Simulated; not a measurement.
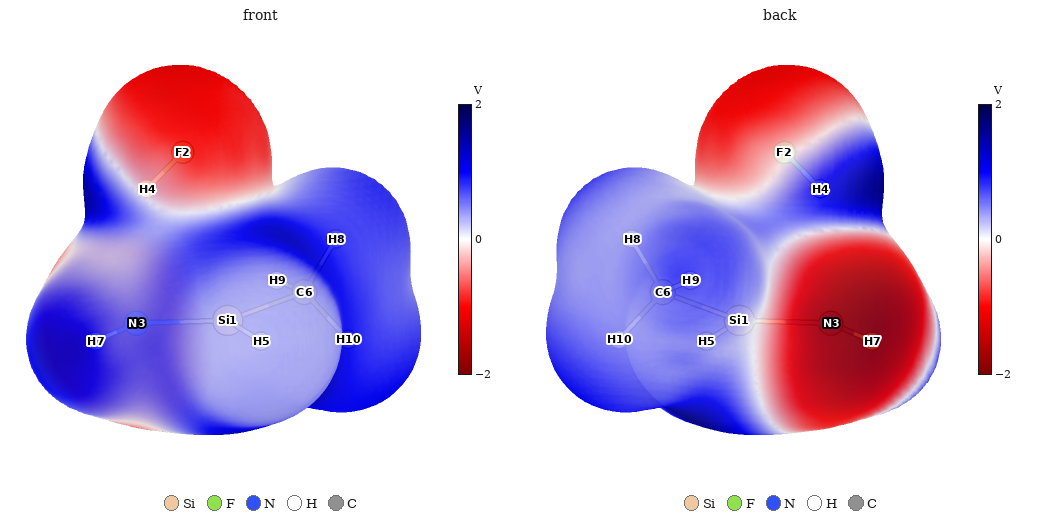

*CH₅NSi···HF. The molecular electrostatic potential painted on the density surface at 0.002 e/bohr³, seen from the front and from behind; red is negative and blue positive.*

Not at a stationary point (largest force 1.4 eV/Å).

Computed with RKS BLYP/def2-SVP.

```xyz
10

Si   -0.6011    0.5802   -0.0278
F     2.2891    0.2921   -0.6847
N    -0.6158    0.3060   -1.6388
H     1.6724    0.1325   -1.3561
H    -0.8405    1.8836    0.6891
C    -0.3184   -0.8553    1.1389
H    -0.8108    1.1058   -2.2597
H     0.5941   -0.6846    1.7465
H    -0.1944   -1.7892    0.5577
H    -1.1747   -0.9709    1.8351
```

Describe the electrostatic potential map.

Answer. The most negative region (about −1.8 V, or −42 kcal/mol for a unit charge) lies over N3, the most positive (about +1.6 V, or +37 kcal/mol for a unit charge) over Si1 and H4. N3 is a likely acceptor of a hydrogen bond.

Timing: the BLYP/def2-SVP relaxation behind this (10 atoms in its input) took 13 s of wall time on 2 threads of Intel Xeon 6975P-C (Granite Rapids), with a peak memory of 0.16 GiB. The host was shared, so the time is rough. The program was a development build.
